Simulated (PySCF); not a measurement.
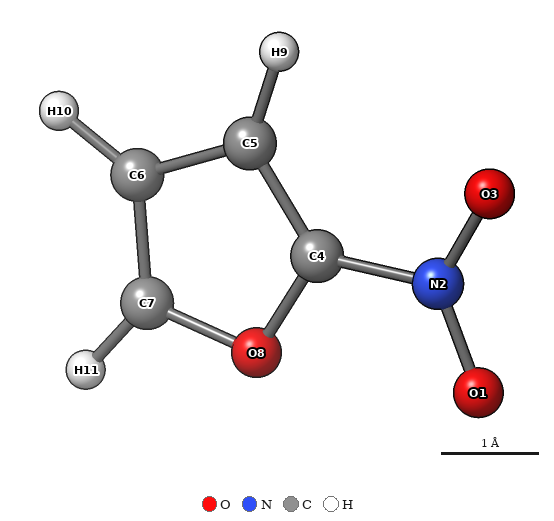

*The structure (ball-and-stick view, seen at a tilt; atoms are numbered from 1 in the order of the input).*

Bond lengths as drawn: C–C 1.37 to 1.42 Å, C–H 1.09 Å, C–N 1.43 Å, C–O 1.34 Å and N–O 1.21 Å.

**C4H3NO3: NMR shielding calculation**

- system: C4H3NO3, SMILES O=[N+]([O-])c1ccco1
- method: GIAO wB97X-D/pcSseg-1 NMR shielding, non-relativistic, gas phase (PySCF 2.14.0)

The geometry comes from this level: PBE0-D3(BJ)/def2-SVP. Figures and captions count atoms from 1; the log counts them from 0 in places.

### What the program printed
```
coarse grid: 10528 points
cycle   1  E = -433.9287971384  dE =  2.371e+00  |g| = 1.308e+00  |ddm| = 3.355e+00
cycle   2  E = -433.6597387243  dE =  2.691e-01  |g| = 1.921e+00  |ddm| = 1.864e+00
cycle   3  E = -434.2477150267  dE = -5.880e-01  |g| = 8.841e-02  |ddm| = 1.077e+00
cycle   4  E = -434.2487952675  dE = -1.080e-03  |g| = 6.657e-02  |ddm| = 1.221e-01
cycle   5  E = -434.2497435390  dE = -9.483e-04  |g| = 2.218e-02  |ddm| = 5.644e-02
cycle   6  E = -434.2498388318  dE = -9.529e-05  |g| = 1.250e-02  |ddm| = 2.320e-02
cycle   7  E = -434.2498773254  dE = -3.849e-05  |g| = 2.767e-03  |ddm| = 1.259e-02
cycle   8  E = -434.2498822692  dE = -4.944e-06  |g| = 1.735e-03  |ddm| = 7.291e-03
final grid: 105568 points
cycle   9  E = -434.3270060616  dE = -1.194e-04  |g| = 4.476e-03  |ddm| = 3.556e-02
cycle  10  E = -434.3270056234  dE =  4.382e-07  |g| = 5.250e-03  |ddm| = 7.234e-03
cycle  11  E = -434.3270104734  dE = -4.850e-06  |g| = 7.752e-04  |ddm| = 3.300e-03
cycle  12  E = -434.3270105297  dE = -5.629e-08  |g| = 6.452e-04  |ddm| = 1.017e-03
cycle  13  E = -434.3270106024  dE = -7.270e-08  |g| = 1.430e-04  |ddm| = 4.676e-04
cycle  14  E = -434.3270106066  dE = -4.188e-09  |g| = 2.601e-05  |ddm| = 1.388e-04
cycle  15  E = -434.3270106070  dE = -4.128e-10  |g| = 1.386e-05  |ddm| = 6.028e-05
```

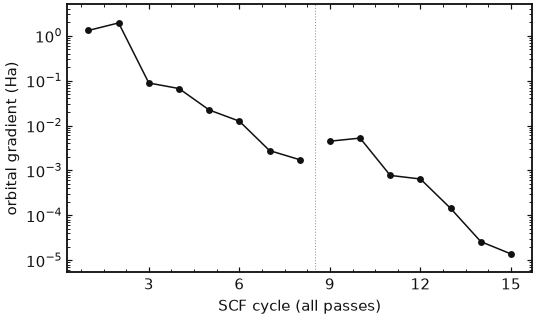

*Convergence of the self-consistent field: orbital gradient against the SCF cycle. The dotted line marks the change from a coarse to the final integration grid.*

The first 8 cycles use a coarse grid, the final grid takes over at cycle 9, and the field converges after 15 cycles in all.

```
converged SCF energy = -434.3270106070

GIAO shielding tensors (ppm)
atom      isotropic    diamagn.    paramagn.     s11        s22        s33       span
  0 O     -299.736     397.569    -697.306   -654.101   -436.220    191.112    845.213
  1 N     -120.686     310.469    -431.156   -278.873   -134.016     50.829    329.702
  2 O     -278.176     396.192    -674.368   -580.769   -422.946    169.186    749.955
  3 C       24.953     252.008    -227.055    -33.886     36.444     72.301    106.188
  4 C       66.344     254.514    -188.169     -3.487     35.757    166.762    170.250
  5 C       65.622     256.987    -191.365    -19.464     58.290    158.038    177.502
  6 C       35.058     251.187    -216.129    -51.250     49.365    107.060    158.310
  7 O       36.548     397.100    -360.551   -113.945    -19.369    242.959    356.904
  8 H       23.920      30.152      -6.231     21.297     25.169     25.295      3.999
  9 H       24.657      29.806      -5.149     22.561     25.347     26.062      3.501
 10 H       23.971      28.975      -5.004     20.701     25.214     25.999      5.298
```

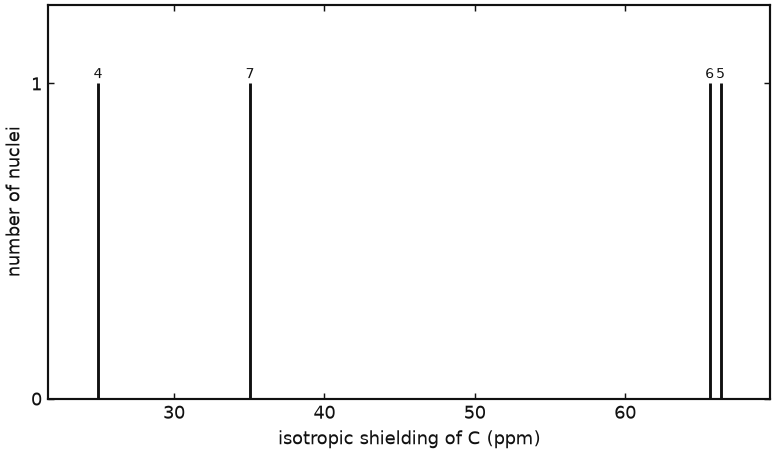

*Isotropic shieldings of the carbon nuclei in this fixed geometry, labelled by atom number; shielding grows to the right, so chemical shift grows to the left.*

The least shielded is C4 (25.0 ppm), the most shielded C5 (66.3 ppm).

This output came from the following input.

### Input file
```
{"job": {"kind": "nmr", "xc": "wB97X-D", "basis": "pcSseg-1", "pop": false}, "charge": 0, "multiplicity": 1}
O      2.498322    -0.694714    -0.475753
N      1.959420     0.253653     0.045970
O      2.509124     1.196294     0.577489
C      0.528724     0.288935     0.047360
C     -0.331388     1.223866     0.547877
C     -1.628180     0.717852     0.253074
C     -1.430063    -0.470892    -0.395773
O     -0.118935    -0.732933    -0.521690
H     -0.048175     2.141777     1.054756
H     -2.586216     1.174479     0.490472
H     -2.106372    -1.213401    -0.811015
```

The first line tells a small driver script what to run in PySCF; the rest is the geometry in Å.

Command:
```bash
OMP_NUM_THREADS=1 python <driver script> task.json out
```

### Results in brief

- outcome: converged
- total energy: −434.327011 hartree
- HOMO: −9.68 eV
- LUMO: −0.83 eV
- dipole moment: 5.01 D
- isotropic shielding, O: −299.7 to 36.5 ppm
- isotropic shielding, N: −120.7 ppm
- isotropic shielding, C: 25.0 to 66.3 ppm
- isotropic shielding, H: 23.9 to 24.7 ppm
- hardware: 1 CPU thread, shared host
- wall time: 21 s
- peak memory: 0.88 GiB

Hardware: one thread of Intel Xeon Platinum 8488C. The machine was shared with other jobs.
